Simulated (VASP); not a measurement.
# Initial- and final-state core-level shifts of Zr3Ta7, part 2 of 4

Aim: how the core levels of Zr3Ta7 differ from atom to atom, with and without the screening of the hole.

VASP 6.6.1, plane waves and PAW; the level of theory is named at each step.

So far: Starting point; Relaxation.

### Step 2. Relaxation (continued)

Level of this step: PBE; plane waves and PAW (Zr_sv, Ta_pv) (VASP).

The steps of the relaxation:

```csv
step,energy less that of the first step (eV),largest force (eV/Å)
1,0.0000,1.4510
2,-0.3166,0.6953
3,-0.3748,0.3734
4,-0.4374,0.2181
5,-0.4674,0.2937
6,-0.4676,0.2976
7,-0.4799,0.1542
8,-0.4839,0.0972
9,-0.4842,0.0880
10,-0.4851,0.0226
```

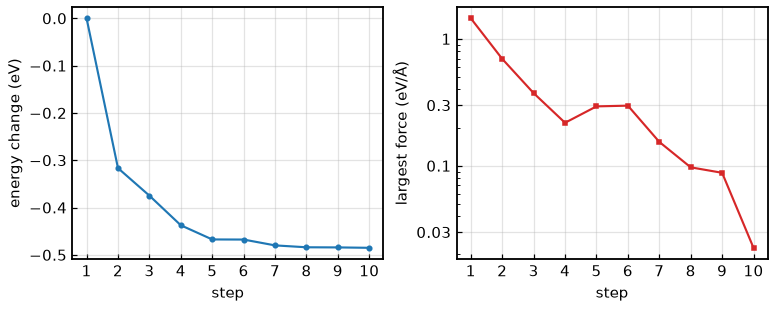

Energy and largest force along the relaxation.

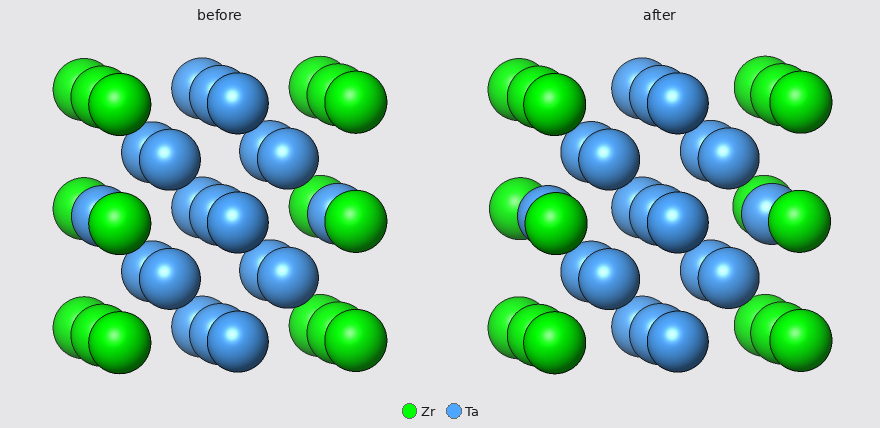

The structure before and after the relaxation, drawn at the same scale.

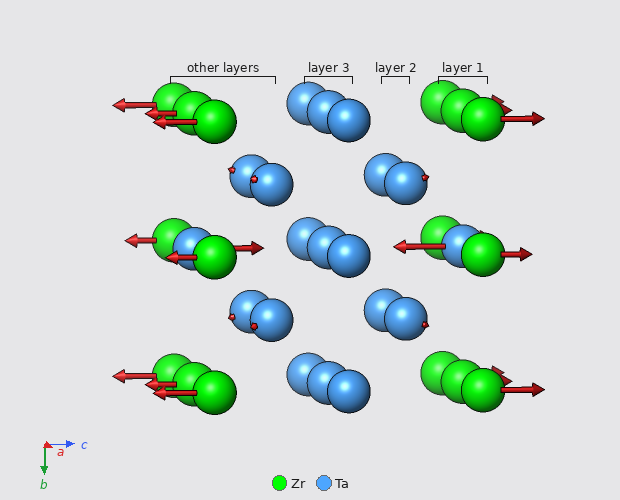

Displacements in the relaxation, exaggerated; the longest in the cell stands for 0.17 Å. Some periodic images of atoms are drawn too.

The atoms that moved most (Å):

```csv
atom,dx,dy,dz,length
Ta7,0.000,0.000,-0.168,0.168
Ta20,0.000,0.000,0.168,0.168
Zr4,0.000,0.000,-0.142,0.142
Zr1,0.000,0.000,0.142,0.142
Zr3,0.000,0.000,0.103,0.103
Zr5,0.000,0.000,-0.103,0.103
Zr6,0.000,0.000,-0.103,0.103
Zr2,0.000,0.000,0.103,0.103
```

The relaxed structure:

```
Zr Ta
1.0
     6.62000    0.00000    0.00000
     0.00000    6.62000    0.00000
     0.00000    0.00000   20.62000
Zr Ta
6 14
Direct
  0.00000 0.00000 0.66742
  0.50000 0.00000 0.66552
  0.00000 0.50000 0.66552
  0.00000 0.00000 0.33258
  0.50000 0.00000 0.33448
  0.00000 0.50000 0.33448
  0.50000 0.50000 0.65236
  0.24899 0.24899 0.58129
  0.75101 0.24899 0.58129
  0.24899 0.75101 0.58129
  0.75101 0.75101 0.58129
  0.00000 0.00000 0.50000
  0.50000 0.00000 0.50000
  0.00000 0.50000 0.50000
  0.50000 0.50000 0.50000
  0.24899 0.24899 0.41871
  0.75101 0.24899 0.41871
  0.24899 0.75101 0.41871
  0.75101 0.75101 0.41871
  0.50000 0.50000 0.34764
```

This step gave:

```yaml
free_energy_toten: -207.5164 eV
energy_at_zero_smearing: -207.4605 eV
fermi_energy: 1.075 eV
```

The forces on the free atoms are under 0.05 eV/Å.

### Step 3. Initial state

The cell without a hole gives, with ICORELEVEL = 1, the Kohn-Sham core levels of the initial state.

File INCAR:

```
SYSTEM = Zr3Ta7
PREC = Normal
ENCUT = 330
EDIFF = 1E-05
NELM = 120
ISMEAR = 0
SIGMA = 0.1
LREAL = Auto
ALGO = Fast
GGA = PE
NBANDS = 140
LORBIT = 11
LWAVE = .FALSE.
LCHARG = .FALSE.
NCORE = 8
ICORELEVEL = 1
ISIF = 0
LVHAR = .TRUE.
```

File POSCAR:

```
Zr3Ta7
1.0
    6.6200000000      0.0000000000      0.0000000000
    0.0000000000      6.6200000000      0.0000000000
    0.0000000000      0.0000000000     20.6200000000
Zr Ta
6 14
Direct
    0.0000000000      0.0000000000      0.6674210646
    0.5000000000      0.0000000000      0.6655156076
    0.0000000000      0.5000000000      0.6655156076
    0.0000000000      0.0000000000      0.3325789354
    0.5000000000      0.0000000000      0.3344843924
    0.0000000000      0.5000000000      0.3344843924
    0.5000000000      0.5000000000      0.6523600963
    0.2489894226      0.2489894226      0.5812926591
    0.7510105774      0.2489894226      0.5812926591
    0.2489894226      0.7510105774      0.5812926591
    0.7510105774      0.7510105774      0.5812926591
    0.0000000000      0.0000000000      0.5000000000
    0.5000000000      0.0000000000      0.5000000000
    0.0000000000      0.5000000000      0.5000000000
    0.5000000000      0.5000000000      0.5000000000
    0.2489894226      0.2489894226      0.4187073409
    0.7510105774      0.2489894226      0.4187073409
    0.2489894226      0.7510105774      0.4187073409
    0.7510105774      0.7510105774      0.4187073409
    0.5000000000      0.5000000000      0.3476399037
```

File KPOINTS:

```
Automatic mesh
0
Gamma
3 3 1
0 0 0
```

PAW data sets: Zr_sv and Ta_pv (PBE family, release 64).

Started as:

```console
mpirun -np 8 vasp_std
```

What it wrote:

```text
[banner, memory and clock lines left out]
running    8 mpi-ranks, on    1 nodes
 distrk:  each k-point on    8 cores,    1 groups
 distr:  one band on    8 cores,    1 groups

 POSCAR found type information on POSCAR ZrTa
 POSCAR found :  2 types and      20 ions
 [... a notice as in an earlier step ...]

 LDA part: xc-table for (Slater+PW92), standard interpolation
 POSCAR, INCAR and KPOINTS ok, starting setup
 FFT: planning ... GRIDC
 FFT: planning ... GRID_SOFT
 FFT: planning ... GRID
 WAVECAR not read
 entering main loop
       N       E                     dE             d eps       ncg     rms          rms(c)
DAV:   1     0.171714715287E+04    0.17171E+04   -0.10386E+05  1056   0.105E+03
DAV:   2    -0.996588996995E+02   -0.18168E+04   -0.17667E+04   960   0.358E+02
DAV:   3    -0.216956855606E+03   -0.11730E+03   -0.11328E+03  1176   0.719E+01
DAV:   4    -0.229646916988E+03   -0.12690E+02   -0.12575E+02  1536   0.180E+01
DAV:   5    -0.231104974939E+03   -0.14581E+01   -0.14569E+01  1192   0.446E+00    0.558E+01
RMM:   6    -0.223311495633E+03    0.77935E+01   -0.14429E+02  1201   0.158E+01    0.263E+01
RMM:   7    -0.225996910285E+03   -0.26854E+01   -0.95315E+01  1129   0.148E+01    0.199E+01
RMM:   8    -0.208010806511E+03    0.17986E+02   -0.13646E+01   972   0.726E+00    0.626E+00
RMM:   9    -0.207339308569E+03    0.67150E+00   -0.11166E+01  1294   0.400E+00    0.228E+00
RMM:  10    -0.207523994148E+03   -0.18469E+00   -0.30784E+00  1327   0.207E+00    0.185E+00
RMM:  11    -0.207484885920E+03    0.39108E-01   -0.40440E-01  1292   0.108E+00    0.924E-01
RMM:  12    -0.207501536586E+03   -0.16651E-01   -0.20701E-01  1326   0.659E-01    0.450E-01
RMM:  13    -0.207512076519E+03   -0.10540E-01   -0.92039E-02  1360   0.412E-01    0.354E-01
RMM:  14    -0.207512850521E+03   -0.77400E-03   -0.35516E-02  1405   0.300E-01    0.127E-01
RMM:  15    -0.207514716766E+03   -0.18662E-02   -0.17952E-02  1492   0.192E-01    0.113E-01
RMM:  16    -0.207514922647E+03   -0.20588E-03   -0.67722E-03  1486   0.129E-01    0.722E-02
WARNING in EDDRMM: call to ZHEGV failed, returncode =   8  4     87
RMM:  17    -0.207515128800E+03   -0.20615E-03   -0.46650E-03  1476   0.977E-02    0.336E-02
RMM:  18    -0.207515363218E+03   -0.23442E-03   -0.22480E-03  1463   0.717E-02    0.195E-02
RMM:  19    -0.207515504505E+03   -0.14129E-03   -0.12464E-03  1402   0.551E-02    0.133E-02
RMM:  20    -0.207515697186E+03   -0.19268E-03   -0.75972E-04  1321   0.435E-02    0.101E-02
RMM:  21    -0.207515914485E+03   -0.21730E-03   -0.46031E-04  1282   0.366E-02    0.643E-03
RMM:  22    -0.207516169762E+03   -0.25528E-03   -0.29455E-04  1217   0.307E-02    0.519E-03
RMM:  23    -0.207516280535E+03   -0.11077E-03   -0.17759E-04  1095   0.258E-02    0.360E-03
RMM:  24    -0.207516325559E+03   -0.45024E-04   -0.12598E-04  1079   0.231E-02    0.354E-03
WARNING in EDDRMM: call to ZHEGV failed, returncode =   6  3    116
RMM:  25    -0.207516342277E+03   -0.16718E-04   -0.81849E-05  1000   0.204E-02    0.403E-03
RMM:  26    -0.207516346461E+03   -0.41841E-05   -0.56906E-05   967   0.188E-02
   1 F= -.20751635E+03 E0= -.20746044E+03  d E =-.111822E+00
```

It took 66 s on 8 MPI ranks of AMD EPYC 7R43, shared host; peak memory 0.92 GiB.

OUTCAR, selected parts (step 3):

```text
The static configuration has the point symmetry D_4h.

 Found      3 irreducible k-points:

   NELECT =     226.0000    total number of electrons

 the core state eigenenergies are
   1-  1s -17815.4696  2s  -2462.6224  2p  -2195.1379  3s   -397.8879  3p   -310.7714
       3d   -167.8704
   2-  1s -17815.5048  2s  -2462.6669  2p  -2195.1816  3s   -397.9296  3p   -310.8130
       3d   -167.9128
   3-  1s -17815.5048  2s  -2462.6669  2p  -2195.1816  3s   -397.9296  3p   -310.8130
       3d   -167.9128
   4-  1s -17815.4696  2s  -2462.6224  2p  -2195.1379  3s   -397.8879  3p   -310.7714
       3d   -167.8704
   5-  1s -17815.5048  2s  -2462.6669  2p  -2195.1816  3s   -397.9296  3p   -310.8130
       3d   -167.9128
   6-  1s -17815.5048  2s  -2462.6669  2p  -2195.1816  3s   -397.9296  3p   -310.8130
       3d   -167.9128
   7-  1s -67336.9356  2s -11562.6443  2p -10129.8258  3s  -2644.1597  3p  -2218.2022
       3d  -1721.9354  4s   -534.1976  4p   -394.5127  4d   -215.8997  4f    -18.5233
       5s    -66.6753
   8-  1s -67336.2614  2s -11562.0034  2p -10129.1820  3s  -2643.5376  3p  -2217.5800
       3d  -1721.3122  4s   -533.6026  4p   -393.9207  4d   -215.3120  4f    -17.9503
       5s    -66.1547
   9-  1s -67336.2614  2s -11562.0034  2p -10129.1820  3s  -2643.5376  3p  -2217.5800
       3d  -1721.3122  4s   -533.6026  4p   -393.9207  4d   -215.3120  4f    -17.9503
       5s    -66.1547
  10-  1s -67336.2614  2s -11562.0034  2p -10129.1820  3s  -2643.5376  3p  -2217.5800
       3d  -1721.3122  4s   -533.6026  4p   -393.9207  4d   -215.3120  4f    -17.9503
       5s    -66.1547
  11-  1s -67336.2614  2s -11562.0034  2p -10129.1820  3s  -2643.5376  3p  -2217.5800
       3d  -1721.3122  4s   -533.6026  4p   -393.9207  4d   -215.3120  4f    -17.9503
       5s    -66.1547
  12-  1s -67336.1993  2s -11561.9409  2p -10129.1196  3s  -2643.4733  3p  -2217.5157
       3d  -1721.2482  4s   -533.5348  4p   -393.8525  4d   -215.2434  4f    -17.8802
       5s    -66.0792
  13-  1s -67336.1895  2s -11561.9312  2p -10129.1099  3s  -2643.4629  3p  -2217.5053
       3d  -1721.2379  4s   -533.5234  4p   -393.8409  4d   -215.2317  4f    -17.8680
       5s    -66.0649
  14-  1s -67336.1895  2s -11561.9312  2p -10129.1099  3s  -2643.4629  3p  -2217.5053
       3d  -1721.2379  4s   -533.5234  4p   -393.8409  4d   -215.2317  4f    -17.8680
       5s    -66.0649
  15-  1s -67336.3052  2s -11562.0570  2p -10129.2350  3s  -2643.5901  3p  -2217.6324
       3d  -1721.3655  4s   -533.6522  4p   -393.9700  4d   -215.3614  4f    -17.9981
       5s    -66.1955
[...]
3d  -1721.9354  4s   -534.1976  4p   -394.5127  4d   -215.8997  4f    -18.5233
       5s    -66.6753

 E-fermi :   1.0753

 k-point     1 :       0.0000    0.0000    0.0000
  band No.  band energies     occupation
    ...
    105       0.8757      1.99525
    106       0.8909      1.99088
    107       1.0333      1.44738
    108       1.0333      1.44738
    109       1.1130      0.59385
    110       1.1883      0.11002
    111       1.2390      0.02062
    112       1.2743      0.00489
    113       1.4257      0.00000
    114       1.4257      0.00000
    ...

 k-point     2 :       0.3333    0.0000    0.0000
  band No.  band energies     occupation
    ...
    106       0.7272      2.00000
    107       0.8068      1.99985
    108       0.9176      1.97428
    109       0.9386      1.94684
    110       0.9745      1.84619
    111       1.1249      0.48318
    112       1.1262      0.47224
    113       1.1611      0.22533
    114       1.2175      0.04430
    115       1.3862      0.00001
    ...

 POSITION                                       TOTAL-FORCE (eV/Angst)
 -----------------------------------------------------------------------------------
      0.00000      0.00000     13.76222         0.000000     -0.000000     -0.002587
      3.31000      0.00000     13.72293        -0.000000     -0.000000      0.006161
      0.00000      3.31000     13.72293         0.000000     -0.000000      0.006161
      0.00000      0.00000      6.85778         0.000000     -0.000000      0.002587
      3.31000      0.00000      6.89707         0.000000     -0.000000     -0.006161
      0.00000      3.31000      6.89707        -0.000000     -0.000000     -0.006161
      3.31000      3.31000     13.45167         0.000000     -0.000000      0.022630
      1.64831      1.64831     11.98625         0.014146      0.014146      0.007942
      4.97169      1.64831     11.98625        -0.014146      0.014146      0.007942
      1.64831      4.97169     11.98625         0.014146     -0.014146      0.007942
      4.97169      4.97169     11.98625        -0.014146     -0.014146      0.007942
      0.00000      0.00000     10.31000         0.000000     -0.000000     -0.000000
      3.31000      0.00000     10.31000         0.000000     -0.000000     -0.000000
      0.00000      3.31000     10.31000         0.000000     -0.000000     -0.000000
      3.31000      3.31000     10.31000         0.000000     -0.000000     -0.000000
      1.64831      1.64831      8.63375         0.014146      0.014146     -0.007942
      4.97169      1.64831      8.63375        -0.014146      0.014146     -0.007942
      1.64831      4.97169      8.63375         0.014146     -0.014146     -0.007942
      4.97169      4.97169      8.63375        -0.014146     -0.014146     -0.007942
      3.31000      3.31000      7.16833         0.000000     -0.000000     -0.022630
 -----------------------------------------------------------------------------------
    total drift:                                0.000000      0.000000      0.000000

  FREE ENERGIE OF THE ION-ELECTRON SYSTEM (eV)
  ---------------------------------------------------
  free  energy   TOTEN  =      -207.5163464607 eV

  energy  without entropy=     -207.4045242347  energy(sigma->0) =     -207.46043535

 total charge
# of ion       s       p       d       tot
------------------------------------------
    1        2.229   5.937   1.686   9.852
    2        2.225   5.942   1.664   9.830
    3        2.225   5.942   1.664   9.830
    4        2.229   5.937   1.686   9.852
    5        2.225   5.942   1.664   9.830
    6        2.225   5.942   1.664   9.830
    7        0.396   6.086   2.355   8.837
    8        0.380   6.163   2.370   8.913
    9        0.380   6.163   2.370   8.913
   10        0.380   6.163   2.370   8.913
   11        0.380   6.163   2.370   8.913
   12        0.366   6.168   2.375   8.909
   13        0.366   6.168   2.372   8.906
   14        0.366   6.168   2.372   8.906
   15        0.365   6.186   2.333   8.884
   16        0.380   6.163   2.370   8.913
   17        0.380   6.163   2.370   8.913
   18        0.380   6.163   2.370   8.913
   19        0.380   6.163   2.370   8.913
   20        0.396   6.086   2.355   8.837
--------------------------------------------------
tot         18.656 121.805  43.150 183.611

[... 7 parts as in an earlier step ...]

[... 2 further parts left out ...]
```

These are scalar-relativistic Kohn-Sham levels of the ground state, with no core hole, so they are not binding energies.

Numbers from this step:

| Property | Result |
| --- | --- |
| free energy (TOTEN) | -207.5163 eV |
| energy at zero smearing | -207.4604 eV |

The two shallowest core shells; atoms whose shallowest level rounds to another's at 0.01 eV are left out. Core levels, by row:

```csv
atom,shell,level below the Fermi level (eV)
Zr1,3p,311.8
Zr1,3d,168.9
Zr2,3p,311.9
Zr2,3d,169
Ta7,5s,67.75
Ta7,4f,19.6
Ta8,5s,67.23
Ta8,4f,19.03
Ta12,5s,67.15
Ta12,4f,18.96
Ta13,5s,67.14
Ta13,4f,18.94
Ta15,5s,67.27
Ta15,4f,19.07
```

[end of part 2 of 4]

[Lines on the potential files, build, host, timing and source positions are cut from VASP's logs without a mark.]

[Logs are printed without paths, hosts, clocks, repeated set-up lines and the standing remarks that a program may print on its own settings, such as how far it seeks lower states.]

[Hosts, paths, dates, database ids (printed as entryN), source tags and the programs' standing remarks are cut or masked in the printed files.]
